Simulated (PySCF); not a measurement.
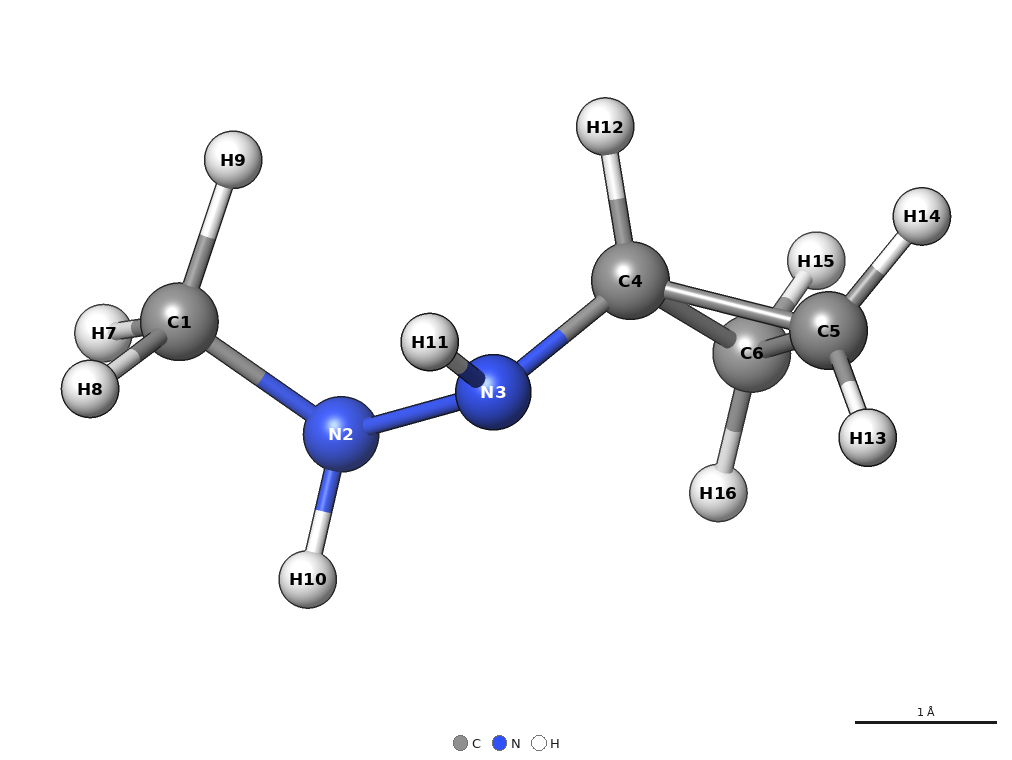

The atoms are numbered. Geometry: a distorted geometry made from a computed GFN2-xTB structure, not a minimum.

### How are the neighbours of atom 2 arranged?

N2 has 3 neighbours (C1 at 1.42, N3 at 1.45, H10 at 1.06 Å); the arrangement is trigonal pyramidal.

### What is the geometry at N3?

N3 has 3 neighbours (N2 at 1.45, C4 at 1.37, H11 at 1.04 Å); the arrangement is trigonal pyramidal.

### Describe the coordination of atom 1.

C1 has 4 neighbours (N2 at 1.42, H7 at 1.19, H8 at 1.24, H9 at 1.23 Å); the arrangement is tetrahedral.

### What is the dihedral angle N2–N3–C4–C6?

68° in size, that is gauche.

Cost: the PBE0/pcSseg-1 NMR shielding run behind this (16 atoms in its input) needed 20 s of wall time on one thread (processor not recorded).
